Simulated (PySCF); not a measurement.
# EuH2O (Eu(H2O)3+): the cost of one run

Method: B3LYP, Eu lcecp-1-SVP with ECP52, O def2-SVP, H def2-SVP; scalar-relativistic core potentials, no spin–orbit coupling; program: PySCF 2.14.0.

4 further runs of the same task are left out: 2 for a known fault of the program, 2 that didn't finish.

## (1) Starting geometry

4 atoms, charge 3, spin multiplicity 1.

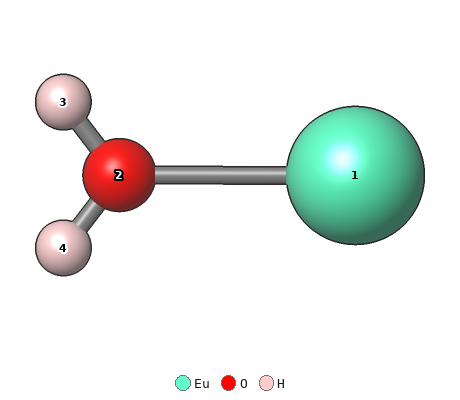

As it starts; europium green, oxygen red, hydrogen pink; atoms are numbered from 1 in the order of the file.

Geometry (Å):

```xyz
4

Eu    0.00000    0.00000    0.00000
O     0.00000    0.00000    2.48500
H     0.77000    0.00000    3.07500
H    -0.77000    0.00000    3.07500
```

Formal oxidation states: Eu +3. Each metal's 6 4f electrons lie in its core potential, so multiplicities, spins and levels count the valence alone.

## (2) SCF at the start, singlet

Input file run.py (the lines that set the calculation):

```python
mol = gto.M(atom='''
Eu     0.00000     0.00000     0.00000
O      0.00000     0.00000     2.48500
H      0.77000     0.00000     3.07500
H     -0.77000     0.00000     3.07500''',
    basis={'Eu': 'lcecp-1-SVP', 'O': 'def2-SVP', 'H': 'def2-SVP'},
    ecp={'Eu': 'lcecp-1-SVP'},
    charge=3, spin=0)
mf = dft.RKS(mol, xc='B3LYP')
mf.grids.atom_grid = (50, 194)  # f atoms: unpruned, at least (60, 302)
mf = mf.density_fit()  # fitting sets: Eu AutoAux, O def2-universal-JKFIT, H def2-universal-JKFIT
mf.conv_tol = 1e-08; mf.max_cycle = 55
mf.kernel(dm0)  # dm0: free metal ions and neutral atoms
```

Command:

```
> OMP_NUM_THREADS=2 python run.py
```

**Question.** How long does this run take on 2 threads of Arm Neoverse V1, shared host, and how much memory does it need?

About 1.8 s, with a peak of 0.33 GiB.
